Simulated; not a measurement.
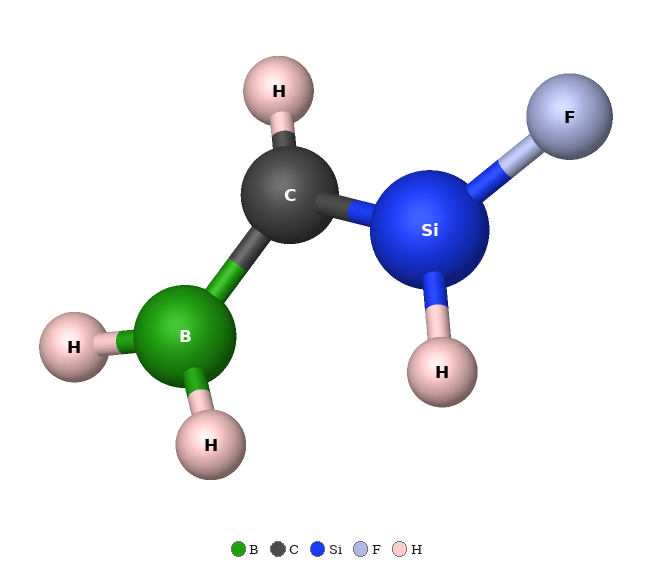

Ball-and-stick drawing of a structure. Every bond is drawn as one stick, whatever its order.

The computed structure is the end point of a PBE0-D4/def2-TZVP optimisation. No frequency run is at hand to confirm it as a minimum.

Count the atoms of each element.

CH₄BFSi, 8 atoms: 1 carbon, 4 hydrogen, 1 boron, 1 fluorine and 1 silicon.

How many atoms are distinct by symmetry?

8: 1 B, 1 C, 1 Si, 1 F, 1 H, 1 H, 1 H, 1 H.

Run time: the PBE0-D4/def2-TZVP run behind this (8 atoms in its input) took 41 s (wall time) on 2 threads of Intel Xeon Platinum 8259CL. The host was shared, and the program was a development build.
